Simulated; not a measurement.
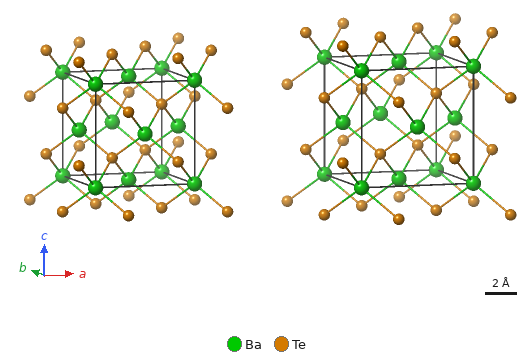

Two geometries of crystalline BaTe (a generated structure, set up in F-43m) (coarse preliminary run), drawn at one scale. One is the start of a relaxation, the other its converged end. Style: ball-and-stick. Shown: the conventional cell (4 times the calculation's cell), slightly off an axis. Lengths and directions refer to the drawn axes.

These are results of an electronic-structure code, DFT PBE, scalar-relativistic, plane waves, PAW, not measurements. Set-up: plane-wave cutoff 420 eV; k-point mesh 4 × 4 × 4; occupations gaussian; smearing width 0.1 eV; no spin polarisation; cell and atoms relaxed; force threshold 0.04 eV/Å; at most 70 steps.

Question: Which geometry has the lower energy?

Answer: The right one is the relaxed one. Over 4 accepted moves (5 points after the start) the energy falls by 644 meV per atom. All forces vanish by symmetry, so only the cell relaxes. Pressure: 14.94 GPa at the start and 0.26 GPa at the end. The SCF was repeated once at an unchanged geometry on a basis and grid sized afresh for the cell, which shifted the energy by 6.0 meV per atom at most. The atoms keep their places relative to the cell (all moves are under 0.005 Å). The drawn cell changes as follows: a = b = c 6.899 → 7.794 Å (+13.0 %); the volume changes by +44.2 %. Some distances before and after: Ba–Te 2.987 → 3.375 Å. The space group stays F-43m (No. 216). Cost: 7.1 s on 1 thread of Intel(R) Xeon(R) 6975P-C (Granite Rapids) (shared host), peak memory 0.4 GiB.
